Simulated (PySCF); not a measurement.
```xyz
15
charge 1, multiplicity 1
F    -1.6958    1.4695    0.6867
C    -1.9568    0.1520    0.4311
C    -1.0348   -0.3019   -0.7078
N     0.3419   -0.0713   -0.3312
C     1.2470   -1.0055    0.0976
C     2.3712   -0.3147    0.4216
O     2.1438    0.9875    0.1994
C     0.9319    1.1106   -0.2453
H    -3.0061    0.0673    0.1386
H    -1.7715   -0.4005    1.3576
H    -1.2578    0.2810   -1.6050
H    -1.1871   -1.3616   -0.9122
H     1.0343   -2.0549    0.1344
H     3.3298   -0.6201    0.7965
H     0.5057    2.0706   -0.4839
```

Geometry: an end point of a reaction path computed with GFN2-xTB.

What structure does this define?

It has 15 atoms: 5 carbon, 7 hydrogen, 1 fluorine, 1 nitrogen and 1 oxygen (C5H7FNO(+)). SMILES: `FCC[n+]1ccoc1`. Independent rings (smallest set): 1 of 5 members, 1 of them aromatic. Among its groups: C–F bond. Coordination: 2 C tetrahedral; 1 N trigonal planar; 3 C trigonal planar; 1 O bent.

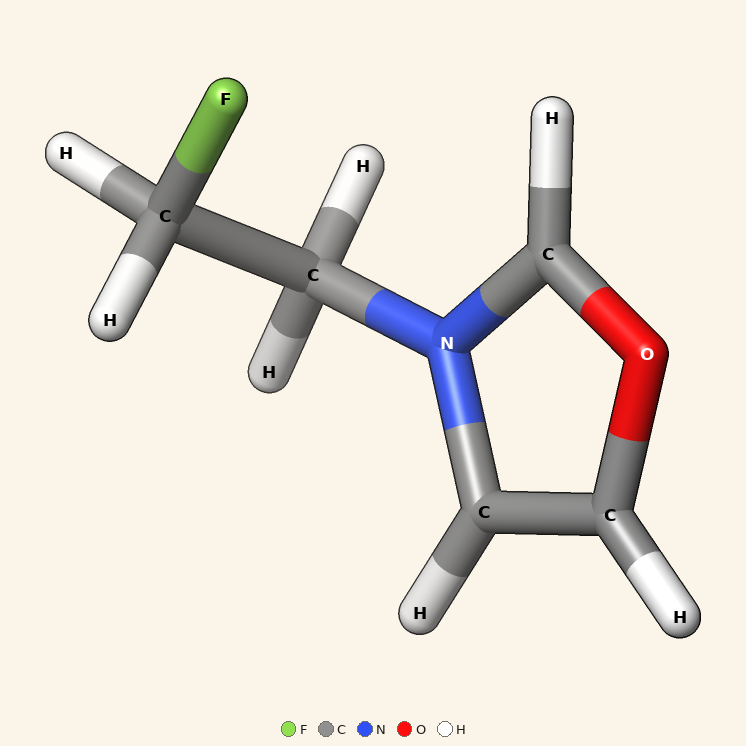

The PBE0/pcSseg-1 NMR shielding run behind this (15 atoms in its input) took 17 s (wall time) on one thread of Intel Xeon Platinum 8581C, with a peak memory of 0.79 GiB. The host was shared with other jobs, which can slow a run.
